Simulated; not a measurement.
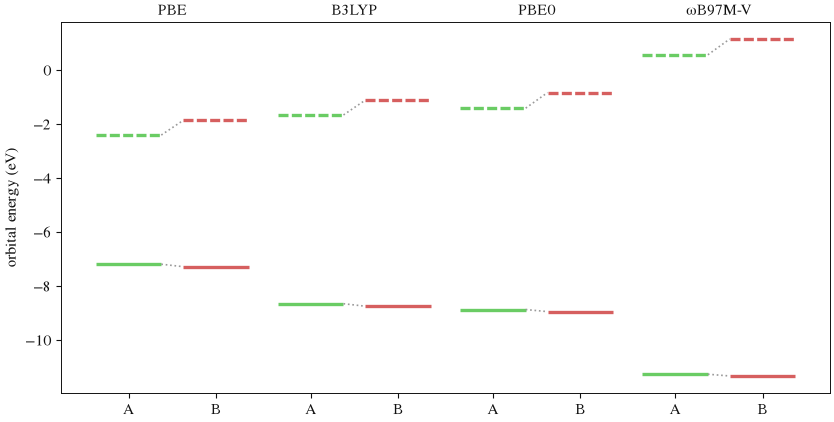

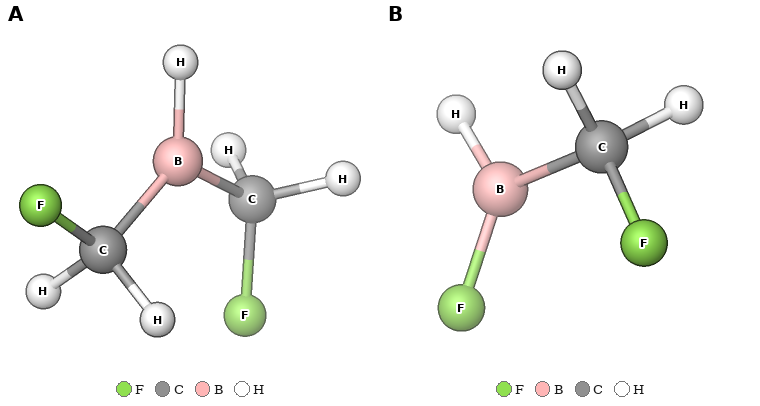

One change: A, C₂H₅BF₂ (SMILES FCBCF), becomes B, CH₃BF₂ (SMILES FBCF). CH₂F (bound through C) on B is replaced by F. HOMO (solid) and LUMO (dashed) computed in def2-TZVPP at PBE0-D4/def2-TZVP geometries, both minima by their frequencies, gas phase. Empty levels above zero depend strongly on the basis.

What does the change do to HOMO and LUMO?

Answer. PBE: the HOMO falls by 0.09 eV, the LUMO rises by 0.54 eV, and the separation goes from 4.78 to 5.42 eV. B3LYP: the HOMO falls by 0.09 eV, the LUMO rises by 0.55 eV, and the separation goes from 6.99 to 7.63 eV. PBE0: the HOMO falls by 0.08 eV, the LUMO rises by 0.58 eV, and the separation goes from 7.46 to 8.11 eV. ωB97M-V: the HOMO falls by 0.07 eV, the LUMO rises by 0.59 eV, and the separation goes from 11.83 to 12.48 eV.

Do the functionals agree on the effect?

Answer. They agree on the direction for both levels; the HOMO shift lies between −0.09 and −0.07 eV and the LUMO shift between 0.54 and 0.59 eV, while the separations themselves differ by up to 7.1 eV between functionals.

Caveats: one conformer of each flexible molecule.
